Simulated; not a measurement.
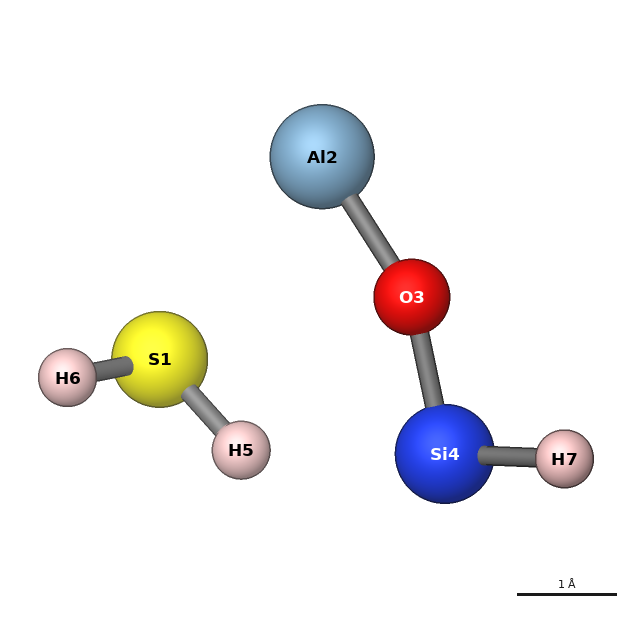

Atoms carry their numbers in the input. The computed structure is the end point of a PBE0-D4/def2-TZVP optimisation. No frequency run is at hand to confirm it as a minimum.

Give the bond lengths.

```csv
bond,length (Å)
S1–H5,1.355
S1–H6,1.342
Al2–O3,1.740
O3–Si4,1.627
Si4–H7,1.539
```

Time and hardware: the PBE0-D4/def2-TZVP run behind this (7 atoms in its input) took 51 s of wall time on 2 threads of Arm Neoverse V1. The host was shared with other jobs. The program was a development build.
